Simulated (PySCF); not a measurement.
## Spin–spin coupling calculation, with input and output: Si2N2H6O

- system: Si2N2H6O
- method: X3LYP/IGLO-III indirect spin-spin coupling, non-relativistic, gas phase (PySCF 2.14.0)

The run did not end well. The geometry comes from this level: GFN2-xTB, altered.

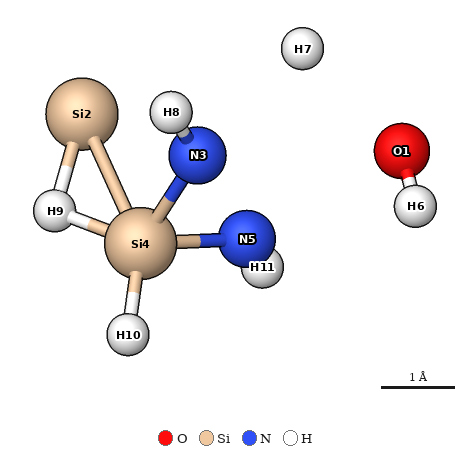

**Figure 1.** The structure (ball-and-stick view, seen at a tilt; atoms are numbered from 1 in the order of the input). Sticks are drawn by distance; a stretched bond gets none, so the picture shows separate pieces.

## Input file
```
{"job": {"kind": "j", "xc": "X3LYP", "basis": "IGLO-III", "scf": {"max_cycle": 3}}, "charge": 0, "multiplicity": 1}
O      2.331168    -0.358620     0.379678
Si    -1.643982     1.099011    -1.995272
N     -0.154395     1.058722     0.493565
Si    -1.516909     0.030476     0.163301
N     -0.306293    -1.012687    -0.522381
H      2.234530    -0.770913     1.234775
H      1.541392     0.687907    -1.635427
H     -0.122495     2.013847     0.796351
H     -2.474317     0.569545    -0.799651
H     -2.127482    -0.514338     1.372068
H     -0.405893    -1.828526    -1.096271
```

The first line tells a small driver script what to run in PySCF; the rest is the geometry in Å.

Machine: 1 CPU thread, shared host.

Run as:
```bash
OMP_NUM_THREADS=1 python <driver script> task.json out
```

## The program's output
```
final grid: 89280 points
cycle   1  E = -765.9809343582  dE =  9.360e-01  |g| = 1.621e+00  |ddm| = 2.292e+00
cycle   2  E = -742.5736194279  dE =  2.341e+01  |g| = 6.527e+00  |ddm| = 1.823e+01
cycle   3  E = -765.9672031805  dE = -2.339e+01  |g| = 1.581e+00  |ddm| = 1.803e+01
SCF not converged, last energy = -765.9672031805
```

## What the run reported

| quantity | value |
| --- | --- |
| outcome | not converged |
| total energy | −765.967203 hartree |
| HOMO | −3.80 eV |
| LUMO | −3.80 eV |
| dipole moment | 17.67 D |
| wall time | 3.9 s |
| peak memory | 0.79 GiB |

## What went wrong

Some settings of this run were drawn to be unusual or wrong. The run did not converge. At least one of its steps failed, so the values that rest on that step are not results.
